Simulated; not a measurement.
**RbPrSn: one candidate of a structure search**

The task: take a trial cell of RbPrSn to zero force and stress.

Method: DFT PBE, scalar-relativistic, plane waves, PAW; 4f electrons in the core of a trivalent norm-conserving potential.

### 1 Starting point

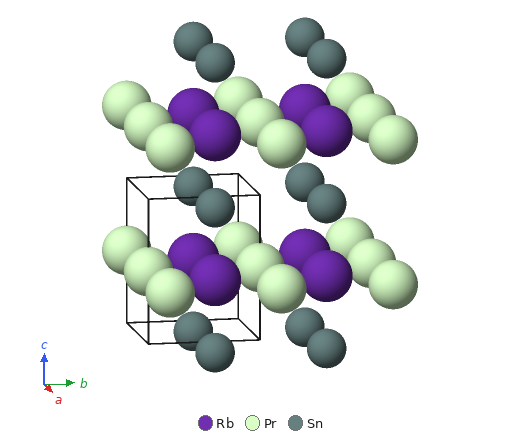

The starting structure, seen slightly off an axis (rubidium purple, praseodymium light green, tin teal). 2×2×2 cells are drawn. Atoms on the faces are drawn again on the opposite ones.

Structure file:

```xyz
3
Lattice="4.4021 0.0000 0.0000 0.0000 4.4021 0.0000 0.0000 0.0000 5.7198" Properties=species:S:1:pos:R:3 pbc="T T T"
Rb    2.2011    2.2011    2.8599
Pr    0.0000    0.0000    2.8599
Sn    2.2011    2.2011    0.0000
```

The cell is invented: random cell by space group and Wyckoff sites (P4/mmm, No. 123). Its size is a rough estimate.

### 2 Probe: one point on a coarse mesh

The input, input.yaml:

```yaml
crystal:
  lattice:
    - [4.40211579, 0.0, 0.0]
    - [0.0, 4.40211579, 0.0]
    - [0.0, 0.0, 5.71977302]
  atoms:
    - { symbol: Rb, position: [0.5, 0.5, 0.5] }
    - { symbol: Pr, position: [0.0, 0.0, 0.5] }
    - { symbol: Sn, position: [0.5, 0.5, 0.0] }
basis:
  ecutwfc: 660
kpoints:
  mp_grid: { grid: [4, 4, 4] }
hamiltonian:
  xc: pbe
  pseudopotentials:
    kind: paw
    paw: { Pr: "pseudopotentials/pbe/nc/lanthanide_3plus/Pr.nc.paw" }
scf:
  occupations: { method: gaussian, width: 0.1 }
  lower_state_search: "off"
output:
  forces: true
  stress: true
  eigenvalues: true
```

Launch:

```console
> dft run input.yaml --threads 1 --pin off --max-ram 2560MiB --backend cpu --events-out ev --progress --plain --runs-dir out
```

What it wrote, cut to the lines that bear on the results:

```text
Warning: RAYON_NUM_THREADS=1 ignored (pool sized by the plan → 1); use --threads N
Pr: read from a norm-conserving record beside PAW files; such a site has no one-centre terms, and under a hybrid no exact exchange with its core (scaled_semilocal), whatever hamiltonian.pseudopotentials.frozen_core_exchange says
[...]
Pseudopotentials: kind: paw
Pseudopotential: Rb, paw, valence charge 9, recommended cutoff 420 eV (normal), Rb.paw
Pseudopotential: Pr, nc, valence charge 11, recommended cutoff 653.07327 eV (normal), <dir>
Pseudopotential: Sn, paw, valence charge 14, recommended cutoff 420 eV (normal), Sn.paw
Functional definition: PBE
[...]
Crystal: 3 atoms, lattice volume = 110.841 Å³
[...]
SCF iter  11: F=-10289.604610 eV  HF=-10289.604610 eV  |F-HF|=1.15e-8  |Δ(HF+E_count)|=   2.40e-8  Δρ=1.79e-6  dr2=1.67e-8  ethr=2.94e-10  ⟨swp⟩=7.3  Hψ=2020  notcnv=0
[...]
SCF converged after 11 iterations
Free energy (F): -10289.604610 eV
[...]
E sigma→0 (E₀):  -10289.590159 eV
Entropy (-TS):   -0.028902 eV (-9.634 meV/atom)
Fermi energy:    8.212495 eV
[...]
--- Forces (eV/Å), atoms counted from 1 ---
  atom   1  Rb     0.00000000     0.00000000     0.00000000
  atom   2  Pr    -0.00000000     0.00000000     0.00000000
  atom   3  Sn     0.00000000     0.00000000     0.00000000
[...]
--- Stress (GPa, compression-positive) ---
        1.760919       0.000000       0.000000
        0.000000       1.760919       0.000000
        0.000000       0.000000      10.537955
  P = ⅓ Tr σ = 4.6866 GPa (46.866 kbar)
--- Band table (eV; the first three rows and the last of 18) ---
[... band rows left out ...]
[...]
```

It took 1.8 s on 1 thread of AMD EPYC 9R45 (Zen 5), shared host; peak memory 0.47 GiB.

From the probe: pressure 4.7 GPa, largest force 0.00 eV/Å, gap on this mesh none (metal). A cheap, loose relaxation comes first.

### 3 Coarse relaxation

input.yaml: that of step 2 with these lines changed.

```diff
@@ -25 +25,6 @@
   eigenvalues: true
+relax:
+  adjacent_minimum: "off"
+  f_tol: 0.04
+  max_steps: 70
+  cell: { stress_tol: 0.4 }
```

Launch:

```console
> dft run input.yaml --threads 1 --pin off --max-ram 2560MiB --backend cpu --events-out ev --progress --plain --runs-dir out
```

What it wrote:

```text
Warning: RAYON_NUM_THREADS=1 ignored (pool sized by the plan → 1); use --threads N
Pr: read from a norm-conserving record beside PAW files; such a site has no one-centre terms, and under a hybrid no exact exchange with its core (scaled_semilocal), whatever hamiltonian.pseudopotentials.frozen_core_exchange says
Engine: dft, x86_64-unknown-linux-gnu
[... 5 set-up lines as earlier in the session ...]
  parameter kappa = 0.804
  parameter beta = 0.06672455060314922
  exchange = pbe_x(kappa = kappa, mu = beta*pi^2/3)
  correlation = pbe_c(beta = beta)
Crystal: 3 atoms, lattice volume = 110.841 Å³
Basis set: ecut = 660 eV, 4251 PW (Γ), exchange–correlation on 80×80×96 points (8 copies of the dense FFT grid, shifted against one another)
Bands: 21, of which v1, the nominal top of the filled ones, is band 17 counted from 1 (16 counted from 0)
Symmetry: 16 space group operations
Space group: P4/mmm (ITA 123), of the structure as read, at distance tolerance 4.8e-5 Å
k-points: 18 of 64
Non-local potential: Rb, projectors of the file, l = 0: 3, l = 1: 2, l = 2: 2
Non-local potential: Pr, projectors of the file, l = 0: 2, l = 1: 2, l = 2: 2, l = 3: 1
Non-local potential: Sn, projectors of the file, l = 0: 2, l = 1: 2, l = 2: 2, l = 3: 2
PAW form: soft (Blöchl's): semilocal exchange-correlation on the pseudo side does not see the compensation charge
PAW one-centre angular grid: Rb, 110 points (default); XC on 64 Gauss nodes
PAW one-centre angular grid: Sn, 590 points (default); XC on 64 Gauss nodes
Initial density: superposition of atomic densities (chi_scale 0.1, normalization cell, long waves kept (reshape's long-wave potential 0.00 eV rms))
Initial wavefunctions: pseudopotential atomic-orbital guess
Functional: x = pbe(κ = 0.804, μ = 0.2195149727645171), c = pbe(β = 0.06672455060314922)
SCF iter   1: F=—  HF=-10292.591943 eV  |F-HF|=—  |Δ(HF+E_count)|=         —  Δρ=5.28e-2  dr2=1.63e1  ethr=3.10e-3  ⟨swp⟩=6.8  Hψ=2098  notcnv=0
preconditioner: auto → Kerker (q_TF=auto, 2.241 Å⁻¹)  [metal: Δε(μ)=0.007 eV  Ē_g=2.694 eV  σ=0.100 eV  W_gap=0.04  n_scr=20 (ndim 8)  ℏωp=10.0 eV  f_vac=0.000  D(μ)=7.14/eV (n_scr^D=82)]
SCF iter   2: F=—  HF=-10290.226952 eV  |F-HF|=—  |Δ(HF+E_count)|=    2.36e0  Δρ=2.10e-2  dr2=2.65e0  ethr=3.10e-3  ⟨swp⟩=3.0  Hψ=882  notcnv=0  defer=1
SCF iter   3: F=—  HF=-10289.674576 eV  |F-HF|=—  |Δ(HF+E_count)|=   5.52e-1  Δρ=7.34e-3  dr2=2.86e-1  ethr=3.10e-3  ⟨swp⟩=2.9  Hψ=657  notcnv=0
SCF iter   4: F=—  HF=-10289.613377 eV  |F-HF|=—  |Δ(HF+E_count)|=   6.12e-2  Δρ=3.57e-3  dr2=6.00e-2  ethr=8.42e-4  ⟨swp⟩=3.3  Hψ=626  notcnv=0
SCF iter   5: F=—  HF=-10289.608290 eV  |F-HF|=—  |Δ(HF+E_count)|=   5.09e-3  Δρ=1.98e-3  dr2=2.56e-2  ethr=1.76e-4  ⟨swp⟩=1.8  Hψ=489  notcnv=0
SCF iter   6: F=—  HF=-10289.605558 eV  |F-HF|=—  |Δ(HF+E_count)|=   2.73e-3  Δρ=9.88e-4  dr2=7.02e-3  ethr=7.53e-5  ⟨swp⟩=1.4  Hψ=434  notcnv=0
SCF iter   7: F=—  HF=-10289.604614 eV  |F-HF|=—  |Δ(HF+E_count)|=   9.44e-4  Δρ=2.49e-4  dr2=2.57e-4  ethr=2.07e-5  ⟨swp⟩=1.8  Hψ=400  notcnv=0
SCF iter   8: F=—  HF=-10289.604613 eV  |F-HF|=—  |Δ(HF+E_count)|=   2.51e-7  Δρ=1.11e-4  dr2=3.52e-5  ethr=7.55e-7  ⟨swp⟩=2.1  Hψ=566  notcnv=0
SCF iter   9: F=—  HF=-10289.604610 eV  |F-HF|=—  |Δ(HF+E_count)|=   3.42e-6  Δρ=3.75e-5  dr2=2.33e-6  ethr=1.04e-7  ⟨swp⟩=2.0  Hψ=493  notcnv=0
SCF iter  10: F=—  HF=-10289.604610 eV  |F-HF|=—  |Δ(HF+E_count)|=   1.06e-8  Δρ=9.94e-6  dr2=3.85e-7  ethr=6.85e-9  ⟨swp⟩=2.0  Hψ=679  notcnv=0
SCF iter  11: F=-10289.604610 eV  HF=-10289.604610 eV  |F-HF|=1.15e-8  |Δ(HF+E_count)|=   2.40e-8  Δρ=1.79e-6  dr2=1.67e-8  ethr=2.94e-10  ⟨swp⟩=7.3  Hψ=2020  notcnv=0
SCF 1 converged in 11 iterations: F = -10289.604610 eV  dr2 = 1.67e-8
relax step   1: F+E_penalty+E_count = -10289.60460991 eV  Δ(F+E_penalty+E_count) = +0.000e0 eV  max|allowed force component| = 7.560e-30 eV/Å  Δτ_max = 0.0000 Å  P = +4.687 GPa  Ω = 110.841 Å³  (11 SCF iters, dr2 threshold 1.00e-7 eV, accepted)
Crystal: 3 atoms, lattice volume = 118.493 Å³
Basis set: ecut = 660 eV, 4557 PW (Γ), exchange–correlation on 80×80×96 points (8 copies of the dense FFT grid, shifted against one another)
Initial density: handed on by an earlier stage of this run
Initial wavefunctions: those handed on with the density
iter 1 solved again at ethr=4.26e-4 eV; its pass at ethr=3.10e-3 eV (dr2=1.45e-1 eV) is discarded
SCF iter   1: F=—  HF=-10289.914071 eV  |F-HF|=—  |Δ(HF+E_count)|=         —  Δρ=5.23e-3  dr2=1.47e-1  ethr=4.26e-4  ⟨swp⟩=1.0  Hψ=2508  notcnv=0
preconditioner: auto → Kerker (q_TF=auto, 2.216 Å⁻¹)  [metal: Δε(μ)=0.029 eV  Ē_g=3.274 eV  σ=0.100 eV  W_gap=0.16  n_scr=20 (ndim 8)  ℏωp=9.6 eV  f_vac=0.001  D(μ)=6.20/eV (n_scr^D=56)]
SCF iter   2: F=—  HF=-10289.897327 eV  |F-HF|=—  |Δ(HF+E_count)|=   1.67e-2  Δρ=1.50e-3  dr2=6.42e-3  ethr=4.26e-4  ⟨swp⟩=1.6  Hψ=391  notcnv=0
SCF iter   3: F=—  HF=-10289.896997 eV  |F-HF|=—  |Δ(HF+E_count)|=   3.29e-4  Δρ=6.05e-4  dr2=7.45e-4  ethr=1.89e-5  ⟨swp⟩=2.1  Hψ=479  notcnv=0
SCF iter   4: F=—  HF=-10289.897225 eV  |F-HF|=—  |Δ(HF+E_count)|=   2.28e-4  Δρ=2.50e-4  dr2=1.99e-4  ethr=2.19e-6  ⟨swp⟩=2.1  Hψ=528  notcnv=0
SCF iter   5: F=—  HF=-10289.897273 eV  |F-HF|=—  |Δ(HF+E_count)|=   4.82e-5  Δρ=9.34e-5  dr2=2.68e-5  ethr=5.86e-7  ⟨swp⟩=2.0  Hψ=529  notcnv=0
SCF iter   6: F=—  HF=-10289.897274 eV  |F-HF|=—  |Δ(HF+E_count)|=   1.20e-6  Δρ=3.23e-5  dr2=1.45e-6  ethr=7.88e-8  ⟨swp⟩=2.0  Hψ=600  notcnv=0
SCF iter   7: F=-10289.897275 eV  HF=-10289.897275 eV  |F-HF|=1.53e-8  |Δ(HF+E_count)|=   2.51e-7  Δρ=1.00e-5  dr2=1.20e-7  ethr=8.82e-10  ⟨swp⟩=7.3  Hψ=1929  notcnv=0
SCF 2 converged in 7 iterations: F = -10289.897275 eV  dr2 = 1.20e-7
relax step   2: F+E_penalty+E_count = -10289.89727469 eV  Δ(F+E_penalty+E_count) = -2.927e-1 eV  max|allowed force component| = 1.972e-29 eV/Å  Δτ_max = 0.0000 Å  P = +2.878 GPa  Ω = 118.493 Å³  energy of the carried Pulay correction = -5.938e-5 eV  (7 SCF iters, dr2 threshold 3.00e-7 eV, accepted)
Crystal: 3 atoms, lattice volume = 129.710 Å³
Basis set: ecut = 660 eV, 4999 PW (Γ), exchange–correlation on 80×80×96 points (8 copies of the dense FFT grid, shifted against one another)
iter 1 solved again at ethr=1.41e-3 eV; its pass at ethr=3.10e-3 eV (dr2=4.78e-1 eV) is discarded
SCF iter   1: F=—  HF=-10290.122179 eV  |F-HF|=—  |Δ(HF+E_count)|=         —  Δρ=7.74e-3  dr2=4.89e-1  ethr=1.41e-3  ⟨swp⟩=1.0  Hψ=2549  notcnv=0
preconditioner: auto → Kerker (q_TF=auto, 2.183 Å⁻¹)  [metal: Δε(μ)=0.023 eV  Ē_g=3.189 eV  σ=0.100 eV  W_gap=0.13  n_scr=20 (ndim 8)  ℏωp=9.2 eV  f_vac=0.003  D(μ)=4.51/eV (n_scr^D=36)]
SCF iter   2: F=—  HF=-10290.067066 eV  |F-HF|=—  |Δ(HF+E_count)|=   5.51e-2  Δρ=1.98e-3  dr2=2.42e-2  ethr=1.41e-3  ⟨swp⟩=1.7  Hψ=406  notcnv=0
SCF iter   3: F=—  HF=-10290.064638 eV  |F-HF|=—  |Δ(HF+E_count)|=   2.43e-3  Δρ=8.67e-4  dr2=3.08e-3  ethr=7.11e-5  ⟨swp⟩=1.7  Hψ=483  notcnv=0
SCF iter   4: F=—  HF=-10290.064319 eV  |F-HF|=—  |Δ(HF+E_count)|=   3.19e-4  Δρ=3.99e-4  dr2=6.31e-4  ethr=9.04e-6  ⟨swp⟩=2.1  Hψ=470  notcnv=0
SCF iter   5: F=—  HF=-10290.064256 eV  |F-HF|=—  |Δ(HF+E_count)|=   6.35e-5  Δρ=1.60e-4  dr2=8.42e-5  ethr=1.85e-6  ⟨swp⟩=2.0  Hψ=552  notcnv=0
SCF iter   6: F=—  HF=-10290.064253 eV  |F-HF|=—  |Δ(HF+E_count)|=   2.34e-6  Δρ=5.06e-5  dr2=4.99e-6  ethr=2.48e-7  ⟨swp⟩=2.1  Hψ=578  notcnv=0
SCF iter   7: F=—  HF=-10290.064255 eV  |F-HF|=—  |Δ(HF+E_count)|=   1.84e-6  Δρ=2.01e-5  dr2=5.33e-7  ethr=1.47e-8  ⟨swp⟩=2.6  Hψ=627  notcnv=0
SCF iter   8: F=-10290.064255 eV  HF=-10290.064255 eV  |F-HF|=9.71e-9  |Δ(HF+E_count)|=   2.39e-7  Δρ=5.13e-6  dr2=6.16e-8  ethr=8.82e-10  ⟨swp⟩=6.8  Hψ=1757  notcnv=0
SCF 3 converged in 8 iterations: F = -10290.064255 eV  dr2 = 6.16e-8
relax step   3: F+E_penalty+E_count = -10290.06425531 eV  Δ(F+E_penalty+E_count) = -1.670e-1 eV  max|allowed force component| = 4.404e-30 eV/Å  Δτ_max = 0.0000 Å  P = +1.097 GPa  Ω = 129.710 Å³  energy of the carried Pulay correction = -1.410e-4 eV  (8 SCF iters, dr2 threshold 3.00e-7 eV, accepted)
Crystal: 3 atoms, lattice volume = 138.846 Å³
Basis set: ecut = 660 eV, 5391 PW (Γ), exchange–correlation on 80×80×96 points (8 copies of the dense FFT grid, shifted against one another)
iter 1 solved again at ethr=9.92e-4 eV; its pass at ethr=3.10e-3 eV (dr2=3.37e-1 eV) is discarded
SCF iter   1: F=—  HF=-10290.139425 eV  |F-HF|=—  |Δ(HF+E_count)|=         —  Δρ=6.14e-3  dr2=3.36e-1  ethr=9.92e-4  ⟨swp⟩=1.0  Hψ=2287  notcnv=0
preconditioner: auto → Kerker (q_TF=auto, 2.158 Å⁻¹)  [metal: Δε(μ)=0.045 eV  Ē_g=3.077 eV  σ=0.100 eV  W_gap=0.25  n_scr=28 (ndim 8)  ℏωp=8.9 eV  f_vac=0.003  D(μ)=4.23/eV (n_scr^D=28)]
SCF iter   2: F=—  HF=-10290.101353 eV  |F-HF|=—  |Δ(HF+E_count)|=   3.81e-2  Δρ=1.49e-3  dr2=1.89e-2  ethr=9.88e-4  ⟨swp⟩=1.7  Hψ=401  notcnv=0
preconditioner: auto → Resta (q_TF=auto, 2.158 Å⁻¹)  ε∞=10.2  [insulator: Δε(μ)=0.177 eV  Ē_g=2.940 eV  σ=0.100 eV  W_gap=0.51  n_scr=28 (ndim 8)  ℏωp=8.9 eV  f_vac=0.003  D(μ)=5.37/eV (n_scr^D=36)  ε∞_Penn≈10.2]
SCF iter   3: F=—  HF=-10290.099259 eV  |F-HF|=—  |Δ(HF+E_count)|=   2.09e-3  Δρ=6.82e-4  dr2=1.63e-3  ethr=5.55e-5  ⟨swp⟩=1.6  Hψ=442  notcnv=0
SCF iter   4: F=—  HF=-10290.098968 eV  |F-HF|=—  |Δ(HF+E_count)|=   2.91e-4  Δρ=2.78e-4  dr2=3.08e-4  ethr=4.78e-6  ⟨swp⟩=2.0  Hψ=693  notcnv=0
SCF iter   5: F=—  HF=-10290.098935 eV  |F-HF|=—  |Δ(HF+E_count)|=   3.35e-5  Δρ=1.20e-4  dr2=4.11e-5  ethr=9.06e-7  ⟨swp⟩=1.7  Hψ=405  notcnv=0
SCF iter   6: F=—  HF=-10290.098929 eV  |F-HF|=—  |Δ(HF+E_count)|=   6.03e-6  Δρ=6.46e-5  dr2=1.12e-5  ethr=1.21e-7  ⟨swp⟩=2.0  Hψ=680  notcnv=0
SCF iter   7: F=—  HF=-10290.098927 eV  |F-HF|=—  |Δ(HF+E_count)|=   1.68e-6  Δρ=1.74e-5  dr2=4.95e-7  ethr=3.30e-8  ⟨swp⟩=2.2  Hψ=495  notcnv=0
SCF iter   8: F=-10290.098927 eV  HF=-10290.098927 eV  |F-HF|=1.42e-8  |Δ(HF+E_count)|=   2.62e-7  Δρ=2.91e-6  dr2=2.06e-8  ethr=8.82e-10  ⟨swp⟩=7.1  Hψ=1767  notcnv=0
SCF 4 converged in 8 iterations: F = -10290.098927 eV  dr2 = 2.06e-8
relax step   4: F+E_penalty+E_count = -10290.09892717 eV  Δ(F+E_penalty+E_count) = -3.467e-2 eV  max|allowed force component| = 7.889e-30 eV/Å  Δτ_max = 0.0000 Å  P = +0.171 GPa  Ω = 138.846 Å³  energy of the carried Pulay correction = -2.032e-4 eV  (8 SCF iters, dr2 threshold 3.00e-7 eV, accepted)
Basis set: ecut = 660 eV, 5391 PW (Γ), exchange–correlation on 80×80×108 points (8 copies of the dense FFT grid, shifted against one another)
Initial wavefunctions: pseudopotential atomic-orbital guess (no wavefunctions were taken with the density)
iter 1 solved again at ethr=4.78e-7 eV; its pass at ethr=3.10e-3 eV (dr2=1.62e-4 eV) is discarded
SCF iter   1: F=—  HF=-10290.101034 eV  |F-HF|=—  |Δ(HF+E_count)|=         —  Δρ=1.39e-4  dr2=2.32e-6  ethr=4.78e-7  ⟨swp⟩=4.0  Hψ=3156  notcnv=0
preconditioner: auto → Kerker (q_TF=auto, 2.158 Å⁻¹)  [metal: Δε(μ)=0.025 eV  Ē_g=2.928 eV  σ=0.100 eV  W_gap=0.14  n_scr=28 (ndim 8)  ℏωp=8.9 eV  f_vac=0.001  D(μ)=5.38/eV (n_scr^D=36)]
SCF iter   2: F=—  HF=-10290.101035 eV  |F-HF|=—  |Δ(HF+E_count)|=   1.07e-6  Δρ=7.31e-5  dr2=6.33e-7  ethr=6.81e-9  ⟨swp⟩=2.0  Hψ=670  notcnv=0
SCF iter   3: F=—  HF=-10290.101039 eV  |F-HF|=—  |Δ(HF+E_count)|=   3.36e-6  Δρ=3.14e-6  dr2=4.59e-9  ethr=1.86e-9  ⟨swp⟩=2.0  Hψ=683  notcnv=0
SCF iter   4: F=-10290.101039 eV  HF=-10290.101039 eV  |F-HF|=1.45e-9  |Δ(HF+E_count)|=   4.61e-9  Δρ=1.12e-6  dr2=1.70e-9  ethr=5.65e-12  ⟨swp⟩=6.1  Hψ=1754  notcnv=0
SCF 5 converged in 4 iterations: F = -10290.101039 eV  dr2 = 1.70e-9
relax step   5: F+E_penalty+E_count = -10290.10103868 eV  Δ(F+E_penalty+E_count) = -2.112e-3 eV  max|allowed force component| = 4.207e-30 eV/Å  Δτ_max = 0.0000 Å  P = +0.207 GPa  Ω = 138.846 Å³  stress off target by 3.39e-1 GPa  SCF on the basis re-selected at this cell (its energy is not comparable with the rows above)  (4 SCF iters)
basis re-selected at this cell: Δ(F+E_penalty+E_count) = -2.112e-3 eV, ΔP = +0.036 GPa vs the last step (what re-selecting the basis moved, of the pressure what is left beyond the Pulay correction that the steps carried, after the strain that the cell walked since its last selection, with what the two solves' SCF thresholds leave and, on support functions, any second-order correction that the steps lacked; it is no measure of the basis error at this ecutwfc). The dense FFT grid was sized anew with the basis: this SCF ran on 40×40×54 points, the steps before it on 40×40×48, so part of this shift can come from that change (see relax.cell in the input reference). This SCF's stress stands 3.39e-1 GPa from its target on what of the cell is left free (relax.cell.stress_tol is 4.00e-1 GPa) and its largest allowed force component is 4.21e-30 eV/Å (relax.f_tol is 4.00e-2 eV/Å): within both
SCF converged after 4 iterations
Free energy (F): -10290.101039 eV
Harris-Foulkes:  -10290.101039 eV  (|F-HF|=1.45e-9)
Internal energy: -10290.074138 eV  (E = F + TS)
E sigma→0 (E₀):  -10290.087589 eV
Entropy (-TS):   -0.026900 eV (-8.967 meV/atom)
Fermi energy:    5.784593 eV
--- Per-component energies (eV) ---
  E_band       = -356.901164
  E_kinetic    = 609.727797
  E_local      = -2459.465738  (includes V_loc(G=0)·N_el)
  E_nonlocal   = 203.252593
  E_hartree    = 1040.718221
  E_xc         = -743.501437
  E_vxc        = -403.231932  (∫ρ·V_xc dr)
  E_paw        = -6752.140320  (= ΣΔE_a)
  E_vpaw       = -388.620790  (= ΣTr[D̂ρ^β])
  E_aug_tail   = -0.000000  (compensation charges beyond the density's cutoff)
  E_ewald      = -2188.665255
  E_smearing   = -0.026900  (= −TS)
  E_closure    = -0.000000  (closes the sum)
  Σ components = -10290.101039   (vs F -10290.101039, Δ=0.00e0)
--- Forces (eV/Å), atoms counted from 1 ---
  atom   1  Rb     0.00000000     0.00000000     0.00000000
  atom   2  Pr     0.00000000     0.00000000     0.00000000
  atom   3  Sn     0.00000000     0.00000000     0.00000000
  max |Σ_I F_I| component: 9.47e-30 eV/Å
--- Stress (GPa, compression-positive) ---
        0.141551       0.000000       0.000000
        0.000000       0.141551       0.000000
        0.000000       0.000000       0.338920
  P = ⅓ Tr σ = 0.2073 GPa (2.073 kbar)
--- Band table (eV; the first three rows and the last of 18) ---
  k-point 0: bands = ["-32.0828", "-22.2120", "-15.5131", "-15.4937", "-15.4929", "-15.4927", "-15.4927", "-13.9862", "-13.9862", "-13.9385", "-6.4257", "-6.4257", "-6.3745", "-0.9831", "4.3786", "4.4049", "5.8006", "5.9579", "6.7616", "6.7723", "6.7723"]
  k-point 1: bands = ["-32.0827", "-22.2113", "-15.5168", "-15.4937", "-15.4929", "-15.4929", "-15.4929", "-13.9862", "-13.9862", "-13.9389", "-6.4245", "-6.4245", "-6.3927", "-0.7631", "3.9358", "4.3898", "5.6663", "5.9594", "6.2995", "6.2995", "7.2003"]
  k-point 2: bands = ["-32.0827", "-22.2106", "-15.5205", "-15.4937", "-15.4930", "-15.4930", "-15.4929", "-13.9861", "-13.9861", "-13.9393", "-6.4233", "-6.4233", "-6.4104", "-0.5083", "3.4466", "4.4011", "5.6094", "5.9610", "6.0629", "6.0629", "8.0681"]
  k-point 17: bands = ["-32.0770", "-22.2074", "-15.5185", "-15.4950", "-15.4941", "-15.4941", "-15.4875", "-14.0627", "-14.0627", "-13.9259", "-6.4731", "-6.4731", "-6.3788", "0.1305", "4.3858", "4.3858", "5.1338", "6.5329", "6.8648", "7.2970", "7.6159"]
--- Relaxed structure (4 steps of the walk, 4 accepted, 1 SCFs on fresh bases) ---
  F+E_penalty+E_count = -10290.10103868 eV   max|allowed force component| = 4.207e-30 eV/Å   (the final SCF, on the basis selected at the relaxed cell)
  cell:  # Å, volume = 138.8456 Å³
    - [4.649997848765426, 3.5299187050598256e-34, 0.0]
    - [-3.5299187050598256e-34, 4.649997848765426, 0.0]
    - [0.0, 0.0, 6.421355419011415]
  atoms:
    - { symbol: Rb, position: [0.5, 0.5, 0.5] }
    - { symbol: Pr, position: [6.707778600327875e-36, -2.620448540273016e-36, 0.5] }
    - { symbol: Sn, position: [0.5, 0.5, 0.0] }
```

Wall time 7.8 s (1 thread of AMD EPYC 9R45 (Zen 5), shared host); peak memory 0.51 GiB.

The steps of the relaxation:

```csv
step,energy from step 1 (eV/cell),largest force component (eV/Å),pressure (GPa),volume (Å³)
1,0.0000,0.0000,4.69,110.84
2,-0.2927,0.0000,2.88,118.49
3,-0.4596,0.0000,1.10,129.71
4,-0.4943,0.0000,0.17,138.85
5,-0.4964,0.0000,0.21,138.85
```

Step 1 is the start. Step 5 repeats the geometry before it on a plane-wave basis chosen anew for that cell, so its energy need not be comparable with the rows above.

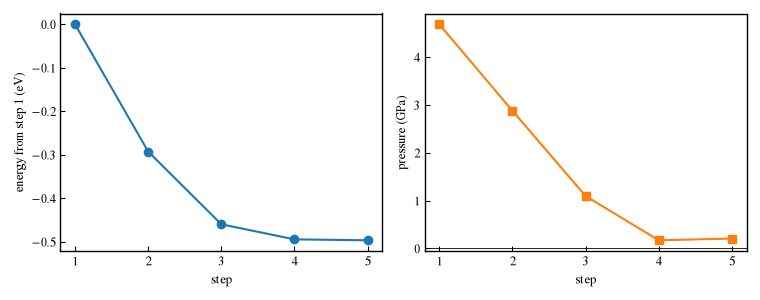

Energy and pressure along the relaxation.

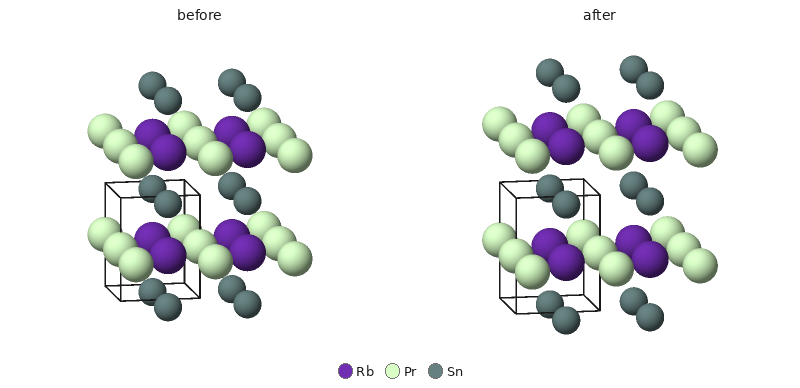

The structure before (left) and after (right) the relaxation, drawn at the same scale.

|  | before | after | change |
| --- | --- | --- | --- |
| a (Å) | 4.402 | 4.650 | +5.6 % |
| b (Å) | 4.402 | 4.650 | +5.6 % |
| c (Å) | 5.720 | 6.421 | +12.3 % |
| volume (Å³/atom) | 36.95 | 46.28 | +25.3 % |
| shortest distance (Å) | 2.860 | 3.211 | +12.3 % |
| space group (0.01 Å) | P4/mmm | P4/mmm | same |

The run keeps the 16 symmetry operations of the start, so it could not have lowered the symmetry.

(Continued in part 2 of 2.)
